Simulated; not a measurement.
**interstitial Si in Si: molecular dynamics**

The plan is to see whether the interstitial stays in its void or moves on. The start is relaxed first. Runs: 300 steps of 2 fs under a Langevin thermostat at 900 K; 300 steps of 2 fs at constant energy, with velocities drawn for 1260 K. The host cell (diamond) has 16 atoms; the extra atom is the last.

Program: an electronic-structure code. Level of theory: DFT PBE, plane waves, PAW, scalar-relativistic, no spin polarisation. These are calculated values, not measurements.

## 1. Starting point

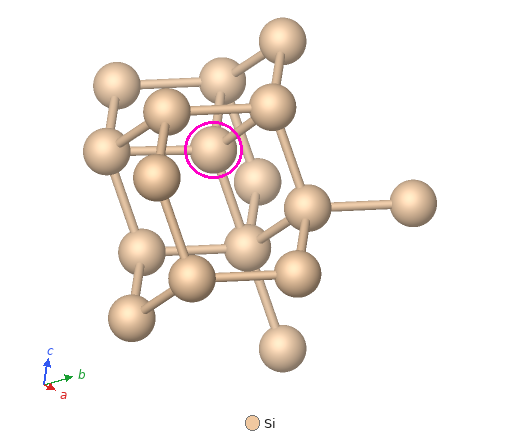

Start, viewed slightly off an axis; silicon light orange. Each atom of the cell is drawn once, at one copy chosen for all pictures, so bonds across the cell's faces may be missing. Ringed: Si17.

Structure file:

```
CELL_PARAMETERS angstrom
0.00000 5.43000 5.43000
5.43000 0.00000 5.43000
5.43000 5.43000 0.00000
ATOMIC_POSITIONS crystal
Si 0.00000 0.00000 0.00000
Si 0.12500 0.12500 0.12500
Si 0.00000 0.00000 0.50000
Si 0.12500 0.12500 0.62500
Si 0.00000 0.50000 0.00000
Si 0.12500 0.62500 0.12500
Si 0.00000 0.50000 0.50000
Si 0.12500 0.62500 0.62500
Si 0.50000 0.00000 0.00000
Si 0.62500 0.12500 0.12500
Si 0.50000 0.00000 0.50000
Si 0.62500 0.12500 0.62500
Si 0.50000 0.50000 0.00000
Si 0.62500 0.62500 0.12500
Si 0.50000 0.50000 0.50000
Si 0.62500 0.62500 0.62500
Si 0.88956 0.37526 0.36726
```

## 2. Relaxing the start

The input, input.yaml:

```yaml
accuracy: low
crystal:
  lattice:
    - [0.0, 5.43, 5.43]
    - [5.43, 0.0, 5.43]
    - [5.43, 5.43, 0.0]
  atoms:
    - { symbol: Si, position: [0.0, 0.0, 0.0] }
    - { symbol: Si, position: [0.125, 0.125, 0.125] }
    - { symbol: Si, position: [0.0, 0.0, 0.5] }
    - { symbol: Si, position: [0.125, 0.125, 0.625] }
    - { symbol: Si, position: [0.0, 0.5, 0.0] }
    - { symbol: Si, position: [0.125, 0.625, 0.125] }
    - { symbol: Si, position: [0.0, 0.5, 0.5] }
    - { symbol: Si, position: [0.125, 0.625, 0.625] }
    - { symbol: Si, position: [0.5, 0.0, 0.0] }
    - { symbol: Si, position: [0.625, 0.125, 0.125] }
    - { symbol: Si, position: [0.5, 0.0, 0.5] }
    - { symbol: Si, position: [0.625, 0.125, 0.625] }
    - { symbol: Si, position: [0.5, 0.5, 0.0] }
    - { symbol: Si, position: [0.625, 0.625, 0.125] }
    - { symbol: Si, position: [0.5, 0.5, 0.5] }
    - { symbol: Si, position: [0.625, 0.625, 0.625] }
    - { symbol: Si, position: [0.8895604, 0.3752604, 0.3672568] }
basis:
  ecutwfc: 420.0
kpoints:
  mp_grid: { grid: [2, 2, 2] }
hamiltonian:
  xc: pbe
  pseudopotentials: { kind: paw, paw: { folder: soft_1 } }
scf:
  occupations: { method: fermi_dirac, width: 0.02 }
  lower_state_search: "off"
relax:
  f_tol: 0.08
  max_steps: 25
  adjacent_minimum: "off"
```

Command:

```sh
dft run input.yaml --threads 1 --pin off --max-ram 3072MiB --backend cpu --events-out ev --progress --plain --runs-dir out
```

Log:

```text
Warning: RAYON_NUM_THREADS=1 ignored (pool sized by the plan → 1); use --threads N
Engine: dft, x86_64-unknown-linux-gnu
Pseudopotentials: kind: paw
Pseudopotential: Si, paw, valence charge 4, recommended cutoff 420 eV (normal), <dir>
Functional definition: PBE
  parameter kappa = 0.804
  parameter beta = 0.06672455060314922
  exchange = pbe_x(kappa = kappa, mu = beta*pi^2/3)
  correlation = pbe_c(beta = beta)
Crystal: 17 atoms, lattice volume = 320.206 Å³
Basis set: ecut = 420 eV, 6231 PW (Γ), exchange–correlation on 108×108×108 points (8 copies of the dense FFT grid, shifted against one another)
Bands: 51, of which v1, the nominal top of the filled ones, is band 34 counted from 1 (33 counted from 0)
Symmetry: 1 space group operations
Space group: P1 (ITA 1), of the structure as read, at distance tolerance 6.8e-5 Å
k-points: 8
Non-local potential: Si, projectors of the file, l = 0: 2, l = 1: 2, l = 2: 1
PAW form: soft (Blöchl's): semilocal exchange-correlation on the pseudo side does not see the compensation charge
PAW one-centre angular grid: Si, 110 points (default); XC on 64 Gauss nodes
Initial density: superposition of atomic densities (chi_scale 0.1, normalization cell)
Initial wavefunctions: pseudopotential atomic-orbital guess
Functional: x = pbe(κ = 0.804, μ = 0.2195149727645171), c = pbe(β = 0.06672455060314922)
SCF iter   1: F=—  HF=-10806.109261 eV  |F-HF|=—  |Δ(HF+E_count)|=         —  Δρ=4.53e-2  dr2=6.83e0  ethr=3.10e-3  ⟨swp⟩=9.0  Hψ=2368  notcnv=0  defer=24
preconditioner: auto → Resta (q_TF=auto, 2.107 Å⁻¹)  ε∞=5.4  [insulator: Δε(μ)=0.053 eV  Ē_g=8.136 eV  σ=0.020 eV  W_gap=0.51  n_scr=58 (ndim 8)  ℏωp=17.1 eV  f_vac=0.000  D(μ)=9.98/eV (n_scr^D=64)  ε∞_Penn≈5.4]
SCF iter   2: F=—  HF=-10804.901323 eV  |F-HF|=—  |Δ(HF+E_count)|=    1.21e0  Δρ=2.61e-2  dr2=2.20e0  ethr=3.10e-3  ⟨swp⟩=2.8  Hψ=562  notcnv=0  defer=66
SCF iter   3: F=—  HF=-10804.383111 eV  |F-HF|=—  |Δ(HF+E_count)|=   5.18e-1  Δρ=2.52e-3  dr2=3.37e-2  ethr=3.10e-3  ⟨swp⟩=3.0  Hψ=662  notcnv=0  defer=66
SCF iter   4: F=—  HF=-10804.394302 eV  |F-HF|=—  |Δ(HF+E_count)|=   1.12e-2  Δρ=1.13e-3  dr2=4.93e-3  ethr=4.95e-5  ⟨swp⟩=3.9  Hψ=705  notcnv=0  defer=77
SCF iter   5: F=—  HF=-10804.399539 eV  |F-HF|=—  |Δ(HF+E_count)|=   5.24e-3  Δρ=1.70e-4  dr2=2.92e-4  ethr=7.25e-6  ⟨swp⟩=2.0  Hψ=650  notcnv=0  defer=77
SCF iter   6: F=-10804.399630 eV  HF=-10804.399628 eV  |F-HF|=2.29e-6  |Δ(HF+E_count)|=   8.84e-5  Δρ=4.48e-5  dr2=1.01e-5  ethr=1.47e-7  ⟨swp⟩=3.0  Hψ=1507  notcnv=0
SCF 1 converged in 6 iterations: F = -10804.399630 eV  dr2 = 1.01e-5
relax step   1: F+E_penalty+E_count = -10804.39963006 eV  Δ(F+E_penalty+E_count) = +0.000e0 eV  max|allowed force component| = 7.773e-1 eV/Å  Δτ_max = 0.0000 Å  (6 SCF iters, dr2 threshold 1.00e-4 eV, accepted)
Initial density: handed on by an earlier stage of this run
Initial wavefunctions: those handed on with the density
iter 1 solved again at ethr=7.10e-5 eV; its pass at ethr=3.10e-3 eV (dr2=4.83e-2 eV) is discarded
SCF iter   1: F=—  HF=-10804.550066 eV  |F-HF|=—  |Δ(HF+E_count)|=         —  Δρ=2.27e-3  dr2=5.38e-2  ethr=7.10e-5  ⟨swp⟩=2.0  Hψ=1291  notcnv=0  defer=81
preconditioner: auto → Resta (q_TF=auto, 2.107 Å⁻¹)  ε∞=5.6  [insulator: Δε(μ)=0.215 eV  Ē_g=7.998 eV  σ=0.020 eV  W_gap=0.66  n_scr=58 (ndim 8)  ℏωp=17.1 eV  f_vac=0.000  D(μ)=8.43/eV (n_scr^D=58)  ε∞_Penn≈5.6]
SCF iter   2: F=—  HF=-10804.539812 eV  |F-HF|=—  |Δ(HF+E_count)|=   1.03e-2  Δρ=9.28e-4  dr2=3.34e-3  ethr=7.10e-5  ⟨swp⟩=3.0  Hψ=576  notcnv=0  defer=81
SCF iter   3: F=—  HF=-10804.539215 eV  |F-HF|=—  |Δ(HF+E_count)|=   5.97e-4  Δρ=3.39e-4  dr2=3.16e-4  ethr=4.92e-6  ⟨swp⟩=2.2  Hψ=501  notcnv=0  defer=81
SCF iter   4: F=-10804.539209 eV  HF=-10804.539208 eV  |F-HF|=3.38e-7  |Δ(HF+E_count)|=   6.83e-6  Δρ=4.17e-5  dr2=8.17e-6  ethr=5.55e-8  ⟨swp⟩=3.1  Hψ=1472  notcnv=0
SCF 2 converged in 4 iterations: F = -10804.539209 eV  dr2 = 8.17e-6
relax step   2: F+E_penalty+E_count = -10804.53920874 eV  Δ(F+E_penalty+E_count) = -1.396e-1 eV  max|allowed force component| = 3.320e-1 eV/Å  Δτ_max = 0.0350 Å  (4 SCF iters, dr2 threshold 3.78e-5 eV, accepted)
SCF iter   1: F=—  HF=-10804.567292 eV  |F-HF|=—  |Δ(HF+E_count)|=         —  Δρ=1.72e-3  dr2=2.29e-2  ethr=5.22e-4  ⟨swp⟩=4.1  Hψ=1136  notcnv=0  defer=79
preconditioner: auto → Resta (q_TF=auto, 2.107 Å⁻¹)  ε∞=5.6  [insulator: Δε(μ)=0.244 eV  Ē_g=7.987 eV  σ=0.020 eV  W_gap=0.67  n_scr=58 (ndim 8)  ℏωp=17.1 eV  f_vac=0.000  D(μ)=8.58/eV (n_scr^D=58)  ε∞_Penn≈5.6]
SCF iter   2: F=—  HF=-10804.562972 eV  |F-HF|=—  |Δ(HF+E_count)|=   4.32e-3  Δρ=7.88e-4  dr2=1.98e-3  ethr=3.37e-5  ⟨swp⟩=3.0  Hψ=607  notcnv=0  defer=79
SCF iter   3: F=—  HF=-10804.562534 eV  |F-HF|=—  |Δ(HF+E_count)|=   4.38e-4  Δρ=2.58e-4  dr2=1.50e-4  ethr=2.92e-6  ⟨swp⟩=2.4  Hψ=533  notcnv=0  defer=79
SCF iter   4: F=-10804.562533 eV  HF=-10804.562532 eV  |F-HF|=4.94e-7  |Δ(HF+E_count)|=   1.83e-6  Δρ=3.28e-5  dr2=3.39e-6  ethr=1.01e-8  ⟨swp⟩=3.6  Hψ=1574  notcnv=0
SCF 3 converged in 4 iterations: F = -10804.562533 eV  dr2 = 3.39e-6
relax step   3: F+E_penalty+E_count = -10804.56253254 eV  Δ(F+E_penalty+E_count) = -2.332e-2 eV  max|allowed force component| = 2.984e-2 eV/Å  Δτ_max = 0.0590 Å  (4 SCF iters, dr2 threshold 6.89e-6 eV, accepted)
iter 1 solved again at ethr=4.99e-9 eV; its pass at ethr=3.10e-3 eV (dr2=3.40e-6 eV) is discarded
SCF iter   1: F=—  HF=-10804.562610 eV  |F-HF|=—  |Δ(HF+E_count)|=         —  Δρ=3.29e-5  dr2=3.40e-6  ethr=4.99e-9  ⟨swp⟩=1.5  Hψ=1014  notcnv=0  defer=77
preconditioner: auto → Resta (q_TF=auto, 2.107 Å⁻¹)  ε∞=5.6  [insulator: Δε(μ)=0.244 eV  Ē_g=7.986 eV  σ=0.020 eV  W_gap=0.67  n_scr=58 (ndim 8)  ℏωp=17.1 eV  f_vac=0.000  D(μ)=8.52/eV (n_scr^D=58)  ε∞_Penn≈5.6]
SCF iter   2: F=—  HF=-10804.562532 eV  |F-HF|=—  |Δ(HF+E_count)|=   7.76e-5  Δρ=2.02e-5  dr2=1.34e-6  ethr=4.99e-9  ⟨swp⟩=1.0  Hψ=331  notcnv=0  defer=77
SCF iter   3: F=-10804.562533 eV  HF=-10804.562533 eV  |F-HF|=1.61e-8  |Δ(HF+E_count)|=   4.66e-7  Δρ=2.44e-6  dr2=2.91e-8  ethr=1.47e-10  ⟨swp⟩=3.0  Hψ=1503  notcnv=0
SCF 4 converged in 3 iterations: F = -10804.562533 eV  dr2 = 2.91e-8
relax step   4: F+E_penalty+E_count = -10804.56253295 eV  Δ(F+E_penalty+E_count) = -4.141e-7 eV  max|allowed force component| = 2.980e-2 eV/Å  Δτ_max = 0.0000 Å  (3 SCF iters, accepted)
SCF converged after 3 iterations
Free energy (F): -10804.562533 eV
Harris-Foulkes:  -10804.562533 eV  (|F-HF|=1.61e-8)
Internal energy: -10804.552442 eV  (E = F + TS)
E sigma→0 (E₀):  -10804.557488 eV
Entropy (-TS):   -0.010091 eV (-0.594 meV/atom)
Fermi energy:    7.327947 eV
--- Per-component energies (eV) ---
  E_band       = 113.574209
  E_kinetic    = 705.286297
  E_local      = -405.375633  (includes V_loc(G=0)·N_el)
  E_nonlocal   = 388.236632
  E_hartree    = 135.461457
  E_xc         = -965.253884
  E_vxc        = -818.937474  (∫ρ·V_xc dr)
  E_paw        = -8696.242097  (= ΣΔE_a)
  E_vpaw       = -26.559300  (= ΣTr[D̂ρ^β])
  E_aug_tail   = 0.000650  (compensation charges beyond the density's cutoff)
  E_ewald      = -1966.665864
  E_smearing   = -0.010091  (= −TS)
  E_closure    = 0.000000  (closes the sum)
  Σ components = -10804.562533   (vs F -10804.562533, Δ=0.00e0)
--- Forces (eV/Å), atoms counted from 1 ---
  atom   1  Si     0.01493805    -0.01492795    -0.01279896
  atom   2  Si     0.01042863     0.00829882     0.00013335
  atom   3  Si    -0.00546245     0.00482048    -0.00100179
  atom   4  Si    -0.00790893    -0.00991038     0.00062138
  atom   5  Si     0.00113961     0.00053541     0.00472335
  atom   6  Si    -0.00281187     0.00371622    -0.01955026
  atom   7  Si    -0.00062273    -0.00127179     0.00526619
  atom   8  Si    -0.00301910     0.00246231     0.00726606
  atom   9  Si     0.02344288     0.01862272     0.01088354
  atom  10  Si    -0.00136171     0.00116308     0.00353924
  atom  11  Si    -0.01836835    -0.02374050     0.01116311
  atom  12  Si     0.00065851    -0.00079531     0.02980291
  atom  13  Si    -0.01551443     0.01604831    -0.01854746
  atom  14  Si     0.00501679     0.01829683    -0.00282610
  atom  15  Si     0.01959439    -0.01995084    -0.01705202
  atom  16  Si    -0.01895167    -0.00473934    -0.00241978
  atom  17  Si    -0.00120826     0.00138223     0.00082294
  max |Σ_I F_I| component: 2.57e-5 eV/Å
--- Relaxed structure (4 steps of the walk, 4 accepted, 0 SCFs on fresh bases) ---
  F+E_penalty+E_count = -10804.56253295 eV   max|allowed force component| = 2.980e-2 eV/Å
  atoms:
    - { symbol: Si, position: [-0.0012379453531760492, 0.0007569554161328425, 0.00021777845400077696] }
    - { symbol: Si, position: [0.12844051887154836, 0.12212012253505913, 0.12144201577097599] }
    - { symbol: Si, position: [0.002798879962150971, -0.006527745502643876, 0.5018419432878214] }
    - { symbol: Si, position: [0.12842257114814565, 0.12212368672458834, 0.6279512416353431] }
    - { symbol: Si, position: [0.003147215498386008, 0.5023984967618652, -0.007374957060289872] }
    - { symbol: Si, position: [0.1287286407538455, 0.6285365777575059, 0.12133902736439128] }
    - { symbol: Si, position: [0.0031267936388155726, 0.502400825968544, 0.5017873992434723] }
    - { symbol: Si, position: [0.1270353830591311, 0.6248269385256383, 0.6240423166250941] }
    - { symbol: Si, position: [0.5008050512360167, 0.0003087072671729141, 2.131904257463013e-5] }
    - { symbol: Si, position: [0.6249408184054366, 0.12506752153404985, 0.1249902840326435] }
    - { symbol: Si, position: [0.5007905331702249, 0.0003056411612489818, 0.49885472167319045] }
    - { symbol: Si, position: [0.6226799034163881, 0.12153214052545652, 0.6278813705432021] }
    - { symbol: Si, position: [0.5010153598706235, 0.498923647758384, 1.489018556605215e-5] }
    - { symbol: Si, position: [0.623000651446064, 0.628033507989697, 0.12116385622464743] }
    - { symbol: Si, position: [0.49578906441032317, 0.501566158175611, 0.501308459570557] }
    - { symbol: Si, position: [0.6229808203325742, 0.6280369818990426, 0.6277798724849517] }
    - { symbol: Si, position: [0.8770961401335019, 0.37485023550264807, 0.37399526092185853] }
```

Wall time 8.7 s (1 thread of Intel Xeon 6975P-C (Granite Rapids), shared host); peak memory 0.54 GiB.

Relaxation path:

```tsv
step	energy from step 1 (eV/cell)	largest force component (eV/Å)
1	0.0000	0.7773
2	-0.1396	0.3320
3	-0.1629	0.0298
4	-0.1629	0.0298
```

Step 1 is the start. Step 4 solves the same geometry again.

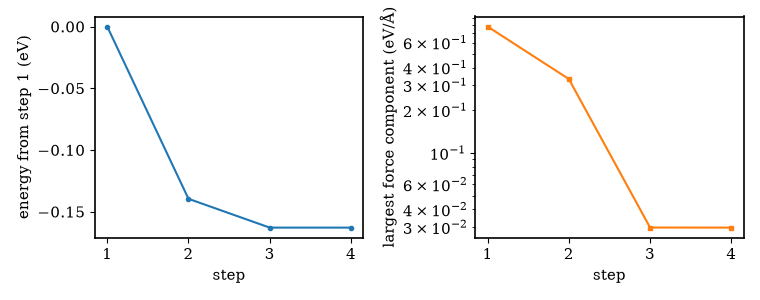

Energy and largest force along the relaxation.

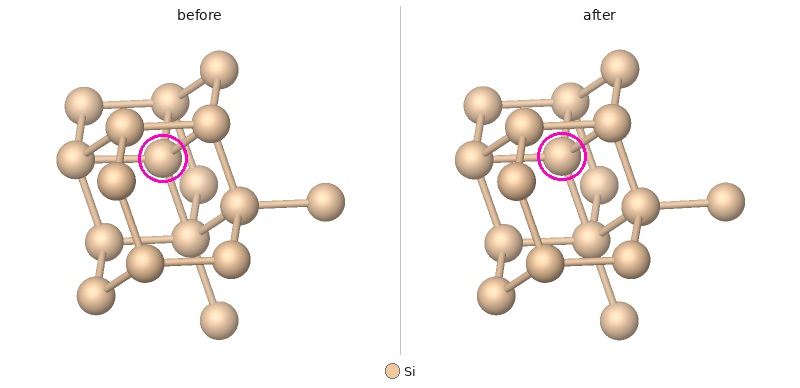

The structure before (left) and after (right), drawn at the same scale. Each atom of the cell is drawn once, at one copy chosen for all pictures, so bonds across the cell's faces may be missing.

The atom that moved most is Si17, by 0.08 Å.

## 3. Run 1

300 steps of 2 fs under a Langevin thermostat at 900 K, from the relaxed start.

The input, input.yaml:

```yaml
accuracy: low
crystal:
  lattice:
    - [0.0, 5.43, 5.43]
    - [5.43, 0.0, 5.43]
    - [5.43, 5.43, 0.0]
  atoms:
    - { symbol: Si, position: [-0.00123795, 0.00075696, 0.00021778] }
    - { symbol: Si, position: [0.12844052, 0.12212012, 0.12144202] }
    - { symbol: Si, position: [0.00279888, -0.00652775, 0.50184194] }
    - { symbol: Si, position: [0.12842257, 0.12212369, 0.62795124] }
    - { symbol: Si, position: [0.00314722, 0.5023985, -0.00737496] }
    - { symbol: Si, position: [0.12872864, 0.62853658, 0.12133903] }
    - { symbol: Si, position: [0.00312679, 0.50240083, 0.5017874] }
    - { symbol: Si, position: [0.12703538, 0.62482694, 0.62404232] }
    - { symbol: Si, position: [0.50080505, 0.00030871, 2.132e-05] }
    - { symbol: Si, position: [0.62494082, 0.12506752, 0.12499028] }
    - { symbol: Si, position: [0.50079053, 0.00030564, 0.49885472] }
    - { symbol: Si, position: [0.6226799, 0.12153214, 0.62788137] }
    - { symbol: Si, position: [0.50101536, 0.49892365, 1.489e-05] }
    - { symbol: Si, position: [0.62300065, 0.62803351, 0.12116386] }
    - { symbol: Si, position: [0.49578906, 0.50156616, 0.50130846] }
    - { symbol: Si, position: [0.62298082, 0.62803698, 0.62777987] }
    - { symbol: Si, position: [0.87709614, 0.37485024, 0.37399526] }
basis:
  ecutwfc: 420.0
kpoints:
  mp_grid: { grid: [2, 2, 2] }
hamiltonian:
  xc: pbe
  pseudopotentials: { kind: paw, paw: { folder: soft_1 } }
scf:
  occupations: { method: fermi_dirac, width: 0.02 }
  lower_state_search: "off"
md:
  timestep: 2
  n_steps: 300
  ensemble: nvt_langevin
  temperature: 900.0
  initial_velocities: maxwell_boltzmann
  seed: 29810
  friction: 0.05
```

Command:

```sh
dft run input.yaml --threads 1 --pin off --max-ram 3072MiB --backend cpu --events-out ev --progress --plain --runs-dir out
```

Log, cut to the lines that bear on the results:

```text
Warning: md: disabling space-group detection — thermal motion breaks the input geometry's symmetry, so no spatial operation reduces the k-mesh or symmetrises the density; time reversal is kept, so that k and −k are solved as one point where they differ and the mesh holds both, and exact [...]
Warning: RAYON_NUM_THREADS=1 ignored (pool sized by the plan → 1); use --threads N
[...]
Pseudopotentials: kind: paw
Pseudopotential: Si, paw, valence charge 4, recommended cutoff 420 eV (normal), <dir>
Functional definition: PBE
[...]
Crystal: 17 atoms, lattice volume = 320.206 Å³
[...]
md step     8: t =    16.00 fs  T =   931.6 K  F+E_penalty+E_count = -10803.51583443 eV  E_kin = 2.047221 eV  (6 SCF iters)
[...]
md step    16: t =    32.00 fs  T =  1013.1 K  F+E_penalty+E_count = -10802.89464722 eV  E_kin = 2.226234 eV  (6 SCF iters)
[...]
md step    24: t =    48.00 fs  T =   803.1 K  F+E_penalty+E_count = -10802.50365952 eV  E_kin = 1.764719 eV  (6 SCF iters)
[...]
md step    30: t =    60.00 fs  T =   943.5 K  F+E_penalty+E_count = -10802.21672033 eV  E_kin = 2.073329 eV  (7 SCF iters)
md step    31: t =    62.00 fs  T =   865.9 K  F+E_penalty+E_count = -10802.10093164 eV  E_kin = 1.902651 eV  (6 SCF iters)
```

## 4. More of the same log: dynamics from the start

The log, continued, cut to the lines that bear on the results:

```text
md step    32: t =    64.00 fs  T =   943.8 K  F+E_penalty+E_count = -10801.99875137 eV  E_kin = 2.073884 eV  (6 SCF iters)
[...]
md step    48: t =    96.00 fs  T =  1325.8 K  F+E_penalty+E_count = -10802.91227396 eV  E_kin = 2.913353 eV  (6 SCF iters)
[...]
md step    64: t =   128.00 fs  T =   996.7 K  F+E_penalty+E_count = -10802.58914936 eV  E_kin = 2.190165 eV  (6 SCF iters)
[...]
  atom   4  Si    -0.35530727     0.72147474    -0.84070181
  atom   5  Si    -0.47497298    -0.44094413    -0.28088035
  atom   6  Si     0.23053168     0.99299772    -0.02148943
  atom   7  Si     1.17090688     0.24744665     1.66426491
  atom   8  Si    -0.72534749     1.05218686    -1.27298098
[...]
--- Band table (eV; the first three rows and the last of 8) ---
[...]
--- MD trajectory: 300 steps, t = 0.0 → 600.0 fs ---
  final state: T = 722.3 K   F+E_penalty+E_count = -10802.47884326 eV   E_kin = 1.587122 eV
```

Run time: 12 min. Hardware: 1 thread of Intel Xeon 6975P-C (Granite Rapids), shared host; peak memory 0.66 GiB.

## 5. What the atoms did

One step in 16; energies are changes from step 0; msd is the mean square displacement from the start, the centre of mass held:

```tsv
time (fs)	T (K)	potential energy change (meV/atom)	msd Si (Å²)
0.0	847	0.0	0.000
32.0	1013	98.1	0.034
64.0	944	150.8	0.070
96.0	1326	97.1	0.061
128.0	997	116.1	0.069
160.0	898	118.2	0.082
192.0	663	131.7	0.092
224.0	1057	96.7	0.075
256.0	1498	94.1	0.086
288.0	627	155.4	0.131
320.0	800	114.2	0.145
352.0	665	95.0	0.126
384.0	987	109.2	0.102
416.0	798	117.7	0.081
448.0	892	140.5	0.055
480.0	1208	138.6	0.059
512.0	779	76.8	0.053
544.0	660	119.9	0.069
576.0	653	115.7	0.096
600.0	722	122.6	0.102
```

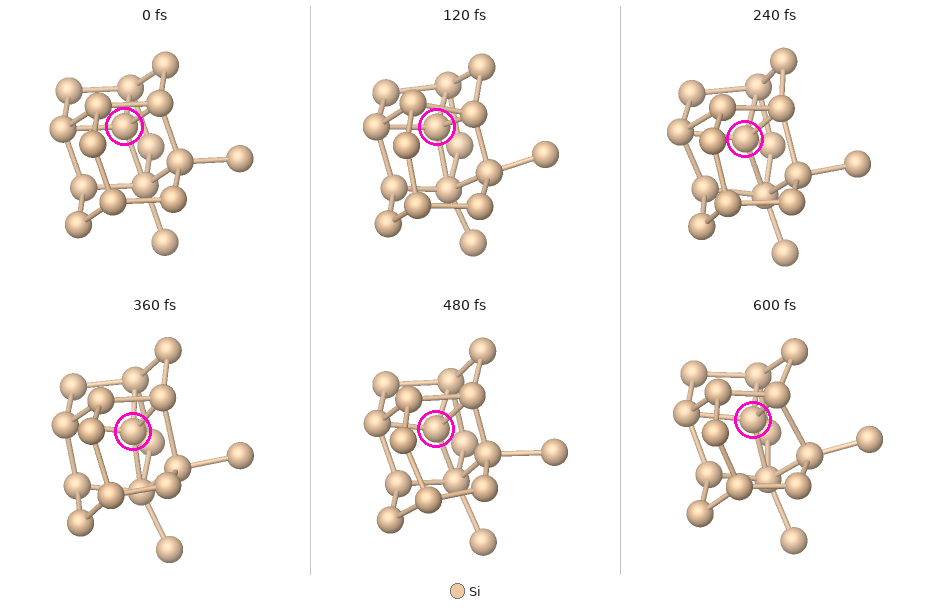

Six frames of the run, seen slightly off an axis. Each atom of the cell is drawn once, at one copy chosen for all pictures, so bonds across the cell's faces may be missing. Atoms are followed across the cell's faces. Sticks are the contacts of the first frame, kept unless stretched by 40 %.

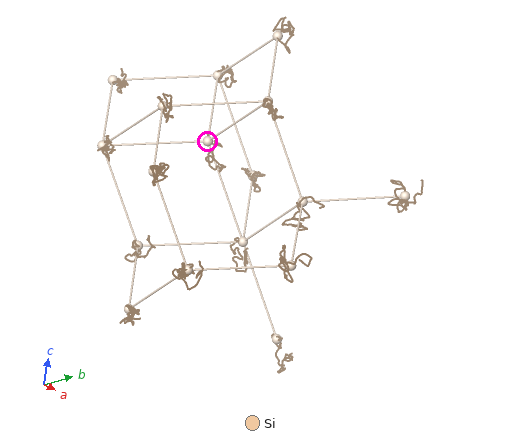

The track of every atom over the whole run, drawn from its starting place (pale balls).

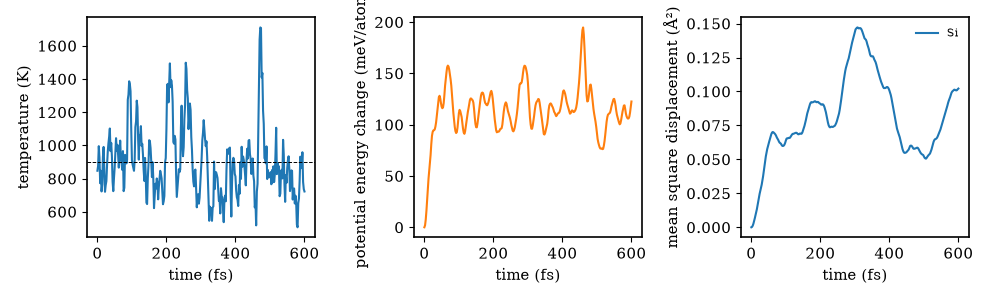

Traces against time; each panel has its own scale. The dashed line is the set temperature.

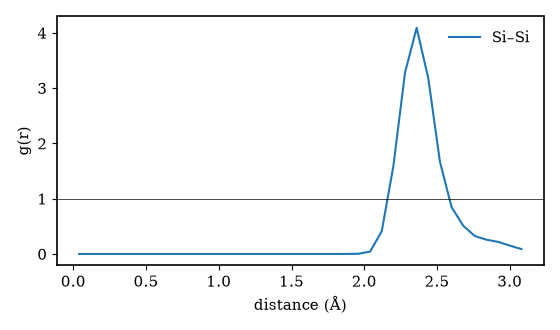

Pair distribution functions over the second half of the run, in bins of 0.08 Å, lightly smoothed, out to 3.1 Å.

First peaks of g(r) (not always the tallest), and, where a minimum follows, the mean number of second-named atoms round a first-named one up to the next minimum:

```tsv
pair	peak (Å)	height	minimum (Å)	neighbours
Si–Si	2.36	4.1	-	-
```

(Continued in part 2 of 2.)
